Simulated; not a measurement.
Single-point calculation, with input and output: La$_{2}$Ge$_{2}$W

- system: La$_{2}$Ge$_{2}$W (P4/mmm, 5 atoms in the cell)
- method: DFT, PBE, plane waves, PAW, spin-polarised

The structure was made by a generator, so it may or may not be a known phase. Figures and captions count atoms from 1; the log counts them from 0 in places.

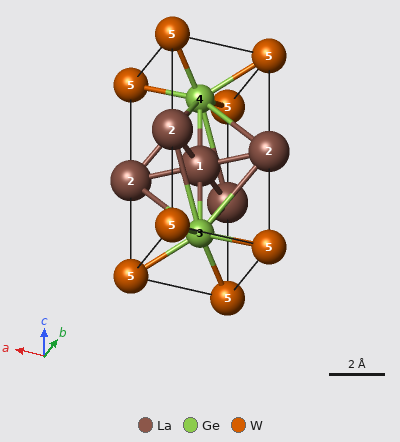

Fig. 1: The structure (ball-and-stick view of the cell of the calculation, seen at an oblique angle; atoms are numbered from 1 in the order of the input). An atom can appear more than once, as a periodic image.

## Key numbers

```json
{"quantity": "outcome", "value": "converged"}
{"quantity": "space group (tolerance 0.01 Å)", "value": "P4/mmm (123)"}
{"quantity": "electrons treated", "value": "64"}
{"quantity": "free energy", "value": "−31468.8967 eV"}
{"quantity": "Fermi energy", "value": "12.277 eV"}
{"quantity": "gap on the k-point mesh", "value": "none (metallic)"}
{"quantity": "net moment of the cell", "value": "0.00 μB"}
{"quantity": "integrated absolute moment", "value": "0.00 μB"}
{"quantity": "pressure", "value": "0.00 GPa"}
{"quantity": "largest force (length of the vector)", "value": "under 0.001 eV/Å"}
{"quantity": "hardware", "value": "1 thread of Intel Xeon (Granite Rapids), 12 GiB of memory available, shared host"}
{"quantity": "wall time", "value": "81 s"}
{"quantity": "peak memory", "value": "0.89 GiB"}
```

## Remarks

Settings chosen away from the usual ones: magnetization set to {"spin_polarized": true}. The program warns: some starting moments were not kept. Spin–orbit coupling is left out, which matters for W.

## The input
```yaml
crystal:
  lattice:
    - [3.8679273297, 0.0, 0.0]
    - [0.0, 3.8679273297, 0.0]
    - [0.0, 0.0, 8.2891936443]
  atoms:
    - { symbol: La, position: [0.5, 0.5, 0.5], spin: 0.2 }
    - { symbol: La, position: [0.0, 0.0, 0.5], spin: 0.2 }
    - { symbol: Ge, position: [0.5, 0.5, 0.1478412603], spin: 0.2 }
    - { symbol: Ge, position: [0.5, 0.5, 0.8521587397], spin: 0.2 }
    - { symbol: W, position: [0.0, 0.0, 0.0], spin: 0.2 }
basis:
  ecutwfc: 420
kpoints:
  mp_grid: { grid: [10, 10, 6] }
hamiltonian:
  xc: pbe
scf:
  occupations: { method: gaussian, width: 0.1 }
output:
  forces: true
  eigenvalues: true
  stress: true
magnetization:
  spin_polarized: true
```

Launch command:
```bash
dft run input.yaml --threads 1 --pin off --max-ram 2560MiB --backend cpu --events-out ev --progress --plain --runs-dir out
```

## Output
```
Engine: dft, x86_64-unknown-linux-gnu
Pseudopotentials: kind: paw
Pseudopotential: La, paw, valence charge 11, recommended cutoff 420 eV (normal), La.paw
Pseudopotential: Ge, paw, valence charge 14, recommended cutoff 420 eV (normal), Ge.paw
Pseudopotential: W, paw, valence charge 14, recommended cutoff 420 eV (normal), W.paw
Functional definition: PBE
  parameter kappa = 0.804
  parameter beta = 0.06672455060314922
  exchange = pbe_x(kappa = kappa, mu = beta*pi^2/3)
  correlation = pbe_c(beta = beta)
Crystal: 5 atoms, lattice volume = 124.013 Å³
Basis set: ecut = 420 eV, 2419 PW (Γ), exchange–correlation on 54×54×120 points (8 copies of the dense FFT grid, shifted against one another)
Bands: 39, of which v1, the nominal top of the filled ones, is band 32 counted from 1 (31 counted from 0)
Symmetry: 16 space group operations
Space group: P4/mmm (ITA 123), of the structure as read, at distance tolerance 5.0e-5 Å
Magnetic group: BNS 123.339 (UNI 999), of the structure as read, at distance tolerance 5.0e-5 Å
k-points: 84 of 600
Non-local potential: La, projectors of the file, l = 0: 3, l = 1: 2, l = 2: 2, l = 3: 3
Non-local potential: Ge, projectors of the file, l = 0: 2, l = 1: 2, l = 2: 3, l = 3: 1
Non-local potential: W, projectors of the file, l = 0: 3, l = 1: 2, l = 2: 2, l = 3: 1
PAW form: soft (Blöchl's): semilocal exchange-correlation on the pseudo side does not see the compensation charge
PAW one-centre angular grid: La, 590 points (default); XC on 64 Gauss nodes
PAW one-centre angular grid: Ge, 590 points (default); XC on 64 Gauss nodes
PAW one-centre angular grid: W, 590 points (default); XC on 64 Gauss nodes
Initial density: superposition of atomic densities (chi_scale 0.1, normalization cell, long waves kept (reshape's long-wave potential 0.33 eV rms))
Starting moments: Σ|m| = 1 μB on 5 of 5 sites
Initial wavefunctions: pseudopotential atomic-orbital guess
Functional: x = pbe(κ = 0.804, μ = 0.2195149727645171), c = pbe(β = 0.06672455060314922)
SCF iter   1: F=—  HF=-31533.278531 eV  |F-HF|=—  |Δ(HF+E_count)|=         —  Δρ=2.18e-1 (↑2.18e-1 ↓1.93e-1)  dr2=1.20e3  dr2_m=2.13e-1  M=1.085 μB ∫|m|=1.094 μB  β_m=0.30  ethr=3.10e-3  ⟨swp⟩=4.6  Hψ=23261  notcnv=0
Mixer restart at iter 1: flushing history
preconditioner: auto → Kerker (q_TF=auto, 2.443 Å⁻¹)  [metal: Δε(μ)=0.001 eV  Ē_g=11.289 eV  σ=0.100 eV  W_gap=0.00  n_scr=38 (ndim 8)  ℏωp=24.0 eV  f_vac=0.000  D(μ)=22.48/eV (n_scr^D=386)]
spin=Collinear: Kerker preconditioning applied to the charge; magnetization (m = ρ↑ − ρ↓) channel mixes plain (no charge-response kernel on spin).
SCF iter   2: F=—  HF=-31486.217000 eV  |F-HF|=—  |Δ(HF+E_count)|=    4.71e1  Δρ=8.79e-2 (↑8.79e-2 ↓7.97e-2)  dr2=2.84e2  dr2_m=8.67e-2  M=0.348 μB ∫|m|=0.348 μB  β_m=0.32  ethr=3.10e-3  ⟨swp⟩=13.9  Hψ=54271  notcnv=0  defer=76
SCF iter   3: F=—  HF=-31476.454566 eV  |F-HF|=—  |Δ(HF+E_count)|=    9.76e0  Δρ=5.48e-2 (↑5.48e-2 ↓4.95e-2)  dr2=1.00e2  dr2_m=4.19e-2  M=0.165 μB ∫|m|=0.166 μB  β_m=0.45  ethr=3.10e-3  ⟨swp⟩=11.2  Hψ=37528  notcnv=0  defer=186
SCF iter   4: F=—  HF=-31463.891647 eV  |F-HF|=—  |Δ(HF+E_count)|=    1.26e1  Δρ=2.10e-2 (↑2.10e-2 ↓2.10e-2)  dr2=3.99e0  dr2_m=6.04e-4  M=0.059 μB ∫|m|=0.060 μB  β_m=0.72  ethr=3.10e-3  ⟨swp⟩=9.6  Hψ=37282  notcnv=3  defer=217
SCF iter   5: F=—  HF=-31468.156685 eV  |F-HF|=—  |Δ(HF+E_count)|=    4.27e0  Δρ=1.41e-2 (↑1.41e-2 ↓1.41e-2)  dr2=2.54e0  dr2_m=1.04e-4  M=0.039 μB ∫|m|=0.043 μB  β_m=0.86  ethr=3.10e-3  ⟨swp⟩=5.9  Hψ=17424  notcnv=0  defer=212
SCF iter   6: F=—  HF=-31468.735888 eV  |F-HF|=—  |Δ(HF+E_count)|=   5.79e-1  Δρ=4.84e-3 (↑4.84e-3 ↓4.47e-3)  dr2=2.58e-1  dr2_m=1.88e-4  M=0.039 μB ∫|m|=0.042 μB  β_m=0.88  ethr=3.10e-3  ⟨swp⟩=6.9  Hψ=17833  notcnv=0  defer=220
SCF iter   7: F=—  HF=-31468.905277 eV  |F-HF|=—  |Δ(HF+E_count)|=   1.69e-1  Δρ=2.02e-3 (↑2.02e-3 ↓1.86e-3)  dr2=4.29e-2  dr2_m=5.36e-5  M=0.031 μB ∫|m|=0.039 μB  β_m=0.94  ethr=4.03e-4  ⟨swp⟩=4.9  Hψ=12862  notcnv=0  defer=198
SCF iter   8: F=—  HF=-31468.899803 eV  |F-HF|=—  |Δ(HF+E_count)|=   5.47e-3  Δρ=9.11e-4 (↑9.11e-4 ↓8.80e-4)  dr2=2.12e-2  dr2_m=1.16e-5  M=0.027 μB ∫|m|=0.037 μB  β_m=0.78  ethr=6.70e-5  ⟨swp⟩=3.9  Hψ=13266  notcnv=0  defer=187
SCF iter   9: F=—  HF=-31468.896945 eV  |F-HF|=—  |Δ(HF+E_count)|=   2.86e-3  Δρ=5.22e-4 (↑5.22e-4 ↓4.98e-4)  dr2=1.20e-2  dr2_m=6.07e-6  M=0.026 μB ∫|m|=0.036 μB  β_m=0.88  ethr=3.31e-5  ⟨swp⟩=2.1  Hψ=11699  notcnv=0  defer=177
SCF iter  10: F=—  HF=-31468.897019 eV  |F-HF|=—  |Δ(HF+E_count)|=   7.39e-5  Δρ=3.24e-4 (↑3.17e-4 ↓3.24e-4)  dr2=2.82e-3  dr2_m=3.77e-6  M=0.025 μB ∫|m|=0.034 μB  β_m=0.94  ethr=1.87e-5  ⟨swp⟩=1.3  Hψ=6691  notcnv=0  defer=176
SCF iter  11: F=—  HF=-31468.896596 eV  |F-HF|=—  |Δ(HF+E_count)|=   4.23e-4  Δρ=1.32e-4 (↑1.32e-4 ↓9.47e-5)  dr2=1.37e-4  dr2_m=7.56e-7  M=0.024 μB ∫|m|=0.029 μB  β_m=0.91  ethr=4.41e-6  ⟨swp⟩=2.2  Hψ=8982  notcnv=0  defer=176
SCF iter  12: F=—  HF=-31468.896663 eV  |F-HF|=—  |Δ(HF+E_count)|=   6.71e-5  Δρ=6.12e-5 (↑2.61e-5 ↓6.12e-5)  dr2=4.34e-5  dr2_m=7.72e-7  M=0.022 μB ∫|m|=0.027 μB  β_m=0.91  ethr=2.14e-7  ⟨swp⟩=2.9  Hψ=11964  notcnv=0  defer=175
SCF iter  13: F=—  HF=-31468.896666 eV  |F-HF|=—  |Δ(HF+E_count)|=   3.19e-6  Δρ=2.94e-5 (↑2.35e-5 ↓2.94e-5)  dr2=8.90e-7  dr2_m=7.28e-7  M=0.021 μB ∫|m|=0.025 μB  β_m=0.95  ethr=6.77e-8  ⟨swp⟩=1.9  Hψ=7675  notcnv=0  defer=175
SCF iter  14: F=—  HF=-31468.896667 eV  |F-HF|=—  |Δ(HF+E_count)|=   1.07e-6  Δρ=2.30e-5 (↑2.30e-5 ↓2.09e-5)  dr2=1.04e-7  dr2_m=5.32e-7  M=0.019 μB ∫|m|=0.023 μB  β_m=0.98  ethr=1.39e-9  ⟨swp⟩=2.8  Hψ=12692  notcnv=0  defer=174
SCF iter  15: F=—  HF=-31468.896668 eV  |F-HF|=—  |Δ(HF+E_count)|=   7.49e-7  Δρ=1.96e-5 (↑1.96e-5 ↓1.94e-5)  dr2=3.29e-8  dr2_m=4.27e-7  M=0.016 μB ∫|m|=0.020 μB  β_m=0.99  ethr=1.63e-10  ⟨swp⟩=3.7  Hψ=14212  notcnv=0  defer=174
SCF iter  16: F=—  HF=-31468.896669 eV  |F-HF|=—  |Δ(HF+E_count)|=   9.17e-7  Δρ=1.62e-5 (↑1.62e-5 ↓1.53e-5)  dr2=4.31e-8  dr2_m=2.80e-7  M=0.013 μB ∫|m|=0.016 μB  β_m=0.89  ethr=5.14e-11  ⟨swp⟩=4.3  Hψ=17209  notcnv=0  defer=174
SCF iter  17: F=—  HF=-31468.896670 eV  |F-HF|=—  |Δ(HF+E_count)|=   1.29e-6  Δρ=8.43e-6 (↑8.00e-6 ↓8.43e-6)  dr2=5.03e-8  dr2_m=6.90e-8  M=0.007 μB ∫|m|=0.008 μB  β_m=0.95  ethr=5.14e-11  ⟨swp⟩=5.0  Hψ=19396  notcnv=0  defer=174
SCF iter  18: F=—  HF=-31468.896671 eV  |F-HF|=—  |Δ(HF+E_count)|=   4.07e-7  Δρ=2.38e-6 (↑2.21e-6 ↓2.38e-6)  dr2=2.39e-8  dr2_m=5.09e-10  M=0.001 μB ∫|m|=0.001 μB  β_m=0.81  ethr=5.14e-11  ⟨swp⟩=4.9  Hψ=19370  notcnv=0  defer=174
SCF iter  19: F=-31468.896671 eV  HF=-31468.896671 eV  |F-HF|=3.76e-9  |Δ(HF+E_count)|=   1.70e-8  Δρ=7.09e-7 (↑6.24e-7 ↓7.09e-7)  dr2=5.81e-9  dr2_m=2.71e-11  M=0.000 μB ∫|m|=0.000 μB  ethr=3.73e-11  ⟨swp⟩=15.6  Hψ=46584  notcnv=0
SCF 1 converged in 19 iterations: F = -31468.896671 eV  dr2 = 5.81e-9
  greatest PAW one-centre occupation: 0.999 electrons in one spin orbital (limit 2), on the W atom at site 4 (counted from 0), in its partial waves of l = 0
```

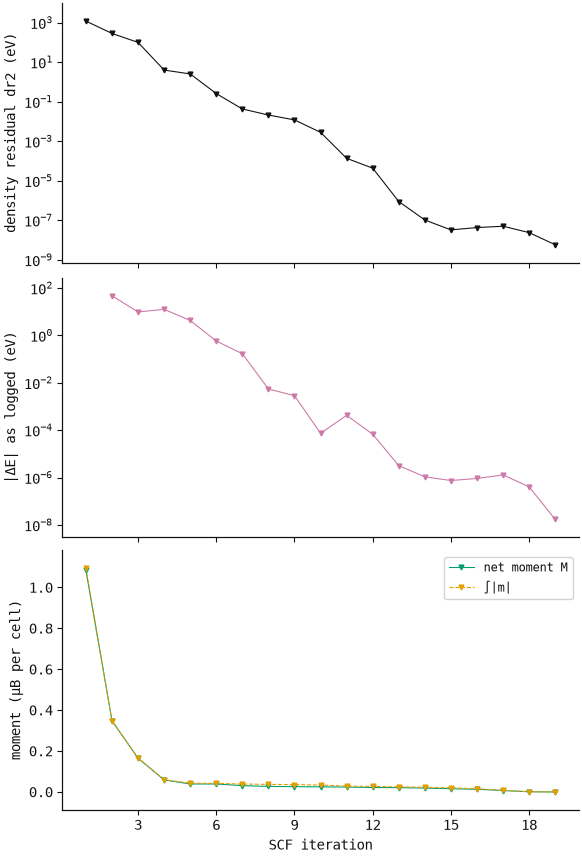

Fig. 2: Convergence of the self-consistent field: density residual dr2, size of the energy change and magnetic moment against the SCF iteration. The residual falls almost steadily, with no more than small rises. The net moment goes from 1.1 to 0.0 μB per cell, and ∫|m| falls to zero.

```
WARN: the starting moments were not kept: the SCF closed with an absolute magnetisation of 2.4e-4 μB, where they sum to 1 μB in size (5 sites). That is at most 0.1 of that sum. Measured as dr2_m measures the in/out step, that magnetisation stands 9.7e-9 eV from none, at or under the dr2_threshold of 1.0e-7 eV: it is no larger than a step whose dr2_m would equal this threshold. The system may hold no moment; this SCF shows only that its start led to no more than that. To try another start: raise the starting moments (crystal.atoms[].spin, magnetization.per_species, magnetization.initial_magnetization, or on a non-collinear deck that types none of these the spinor_matrix: blocks that start its atoms; where the total moment is fixed, keep their sum and leave initial_magnetization as it is; typed ones take the place of any that the run laid by itself, positive ones on a crystal's lanthanoids without a Hubbard term where scf.initial_density.shell_occupations: [] is typed) or, if the notice of its spin-set hold's release reads "site moments contracting" or "site moments show no strong build", lengthen the hold (scf.mixing.spin_hold: { on: { confirm: 4 } }). Each may lead to a state that holds a moment. A second SCF, from the converged charge density, with the starting moments and any scf.initial_density.shell_occupations laid on it anew, would have followed, and was not run: the deck does not ask for one (magnetization.retry_lost_moments is false, the default). To let it run, set magnetization.retry_lost_moments: true and run the deck again, where that key's refused combinations let it; where memory then withholds it, that run's warning says so.
SCF converged after 19 iterations
Magnetization: 0.0002 μB (32.0001 up, 31.9999 down)
Absolute magnetization: 0.0002 μB (∫|ρ↑−ρ↓|, with the PAW one-centre terms)
Spin contamination: 0.0000 ħ² per cell (⟨S²⟩ above its minimum at these occupations)
Per-site moments (μB) at R_I (Å): [(2.4278644204873728e-6, 1.1282030281366537), (9.061007697482058e-7, 1.1282030281366537), (-2.9602337447564238e-6, 1.0110249890763512), (-2.9602337449454087e-6, 1.0110249890763512), (0.00017029194228125683, 1.2362786719954864)]
Free energy (F): -31468.896671 eV
Harris-Foulkes:  -31468.896671 eV  (|F-HF|=3.76e-9)
Internal energy: -31468.867052 eV  (E = F + TS)
E sigma→0 (E₀):  -31468.881861 eV
Entropy (-TS):   -0.029619 eV (-5.924 meV/atom)
Fermi energy:    12.277071 eV
--- Per-component energies (eV) ---
  E_band       = -462.071685
  E_kinetic    = 1068.106300
  E_local      = -6753.678924  (includes V_loc(G=0)·N_el)
  E_nonlocal   = 1031.041181
  E_hartree    = 2865.248700
  E_xc         = -697.061869
  E_vxc        = -664.140617  (∫ρ·V_xc dr)
  E_paw        = -23435.162380  (= ΣΔE_a)
  E_vpaw       = -873.893567  (= ΣTr[D̂ρ^β])
  E_aug_tail   = 0.000579  (compensation charges beyond the density's cutoff)
  E_ewald      = -5547.360639
  E_smearing   = -0.029619  (= −TS)
  E_closure    = 0.000000  (closes the sum)
  Σ components = -31468.896671   (vs F -31468.896671, Δ=0.00e0)
--- Forces (eV/Å), atoms counted from 1 ---
  atom   1  La     0.00000000     0.00000000     0.00000000
  atom   2  La    -0.00000000    -0.00000000     0.00000000
  atom   3  Ge    -0.00000000     0.00000000    -0.00033883
  atom   4  Ge    -0.00000000     0.00000000     0.00033883
  atom   5  W     -0.00000000     0.00000000     0.00000000
  max |Σ_I F_I| component: 3.04e-18 eV/Å
--- Stress (GPa, compression-positive) ---
       -0.002070       0.000000       0.000000
        0.000000      -0.002070       0.000000
        0.000000       0.000000       0.007362
  P = ⅓ Tr σ = 0.0011 GPa (0.011 kbar)
--- Band table (eV; the first three rows and the last of 168) ---
  k-point 0 ↑: bands = ["-62.0985", "-26.3145", "-26.3145", "-26.1121", "-21.3926", "-18.6410", "-12.0440", "-11.9335", "-11.9335", "-11.8746", "-11.8725", "-11.8613", "-11.8592", "-11.8392", "-11.8392", "-11.8099", "-6.4781", "-6.4781", "-4.9197", "-2.6774", "-1.1240", "-1.1240", "1.6996", "5.5775", "7.8224", "8.4722", "10.4313", "10.6315", "11.3784", "11.3784", "11.9895", "12.3206", "12.4721", "12.4721", "12.6585", "12.9217", "12.9217", "13.7455", "14.0551"]
  k-point 1 ↑: bands = ["-62.0985", "-26.3145", "-26.3145", "-26.1121", "-21.3926", "-18.6410", "-12.0454", "-11.9335", "-11.9335", "-11.8746", "-11.8725", "-11.8613", "-11.8592", "-11.8393", "-11.8393", "-11.8085", "-6.4781", "-6.4781", "-4.9204", "-2.6777", "-1.1239", "-1.1239", "1.7345", "5.3834", "7.8228", "8.7949", "10.4314", "10.6285", "11.4147", "11.4147", "11.9913", "12.2587", "12.2587", "12.3203", "12.7233", "13.1608", "13.1608", "13.7516", "14.0555"]
  k-point 2 ↑: bands = ["-62.0985", "-26.3145", "-26.3145", "-26.1121", "-21.3926", "-18.6410", "-12.0481", "-11.9334", "-11.9334", "-11.8746", "-11.8725", "-11.8613", "-11.8592", "-11.8393", "-11.8393", "-11.8057", "-6.4781", "-6.4781", "-4.9218", "-2.6783", "-1.1239", "-1.1239", "1.8091", "5.0531", "7.8237", "9.4505", "10.4316", "10.6227", "11.5221", "11.5221", "11.9630", "11.9630", "11.9884", "12.3196", "12.8862", "13.4973", "13.4973", "13.6575", "13.7637"]
  k-point 83 ↓: bands = ["-62.0977", "-26.3332", "-26.3332", "-26.1085", "-20.1656", "-19.8825", "-12.0464", "-11.9357", "-11.9357", "-11.8790", "-11.8642", "-11.8600", "-11.8490", "-11.8409", "-11.8409", "-11.8003", "-7.6281", "-7.6281", "-3.7661", "-3.7105", "-0.2050", "-0.2050", "3.1723", "6.4239", "8.8927", "8.8927", "9.8809", "9.8809", "11.0511", "11.0511", "11.4228", "11.7301", "13.1577", "13.1655", "13.1821", "13.1821", "13.3234", "13.4196", "14.1161"]
```

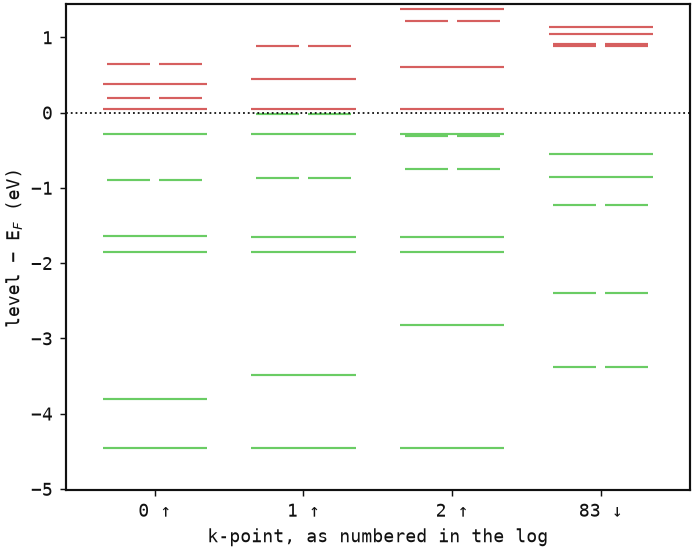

Fig. 3: Kohn–Sham levels near the Fermi level (dotted) at the few k-points that the log prints; levels within 0.02 eV of each other stand side by side. The system is metallic on the full mesh.
